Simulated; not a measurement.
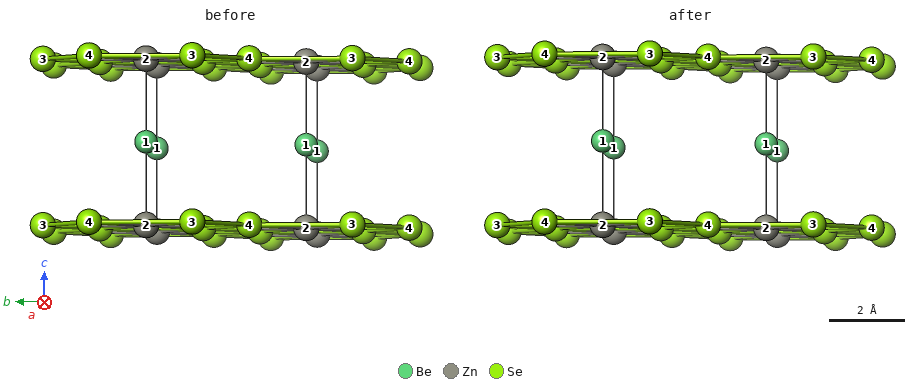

The structure of a crystal of BeZnSe₂ (a generated structure, set up in P6/mmm) (coarse preliminary run) before (left) and after (right) a relaxation, at one scale.

The picture is a ball-and-stick view of the cell of the calculation, seen from a free direction.

Computed with DFT PBE, scalar-relativistic, plane waves, PAW.

Input
```yaml
crystal:
  lattice:
    - [4.77536622, 0.0, 0.0]
    - [-2.38768311, 4.13558846, 0.0]
    - [0.0, 0.0, 4.44031166]
  atoms:
    - { symbol: Be, position: [0.0, 0.0, 0.5] }
    - { symbol: Zn, position: [0.0, 0.0, 0.0] }
    - { symbol: Se, position: [0.33333333, 0.66666667, 0.0] }
    - { symbol: Se, position: [0.66666667, 0.33333333, 0.0] }
basis:
  ecutwfc: 420
kpoints:
  mp_grid: { grid: [6, 6, 4] }
hamiltonian:
  xc: pbe
scf:
  occupations: { method: gaussian, width: 0.1 }
  lower_state_search: "off"
output:
  forces: true
  stress: true
  eigenvalues: true
relax:
  adjacent_minimum: "off"
  f_tol: 0.04
  max_steps: 70
  cell: { stress_tol: 0.4 }
```

Command:
```bash
dft run input.yaml --threads 1 --pin off --max-ram 2560MiB --backend cpu --events-out ev --progress --plain --runs-dir out
```

### What changed between the two?

The atoms keep their places relative to the cell (all moves are under 0.005 Å). Cell: a = b 4.775 → 4.876 Å (+2.1 %), c 4.440 → 4.482 Å (+0.9 %). Volume +5.2 %. Some distances before and after: Se3–Se4 2.757 → 2.815 Å, Zn2–Se3 2.757 → 2.815 Å. The space group stays P6/mmm (No. 191). After 2 accepted moves (3 points after the start) the energy has fallen by 10.3 meV per atom. All forces vanish by symmetry, so only the cell relaxes. Pressure: 2.71 GPa at the start and 0.00 GPa at the end. At 1 point the geometry stayed and the basis and grid were re-selected for the new cell (energy shift of 0.2 meV per atom at most each time). Cost: 10 s on 1 thread of Intel(R) Xeon(R) Platinum 8488C (Sapphire Rapids) (shared host), peak memory 0.46 GiB.
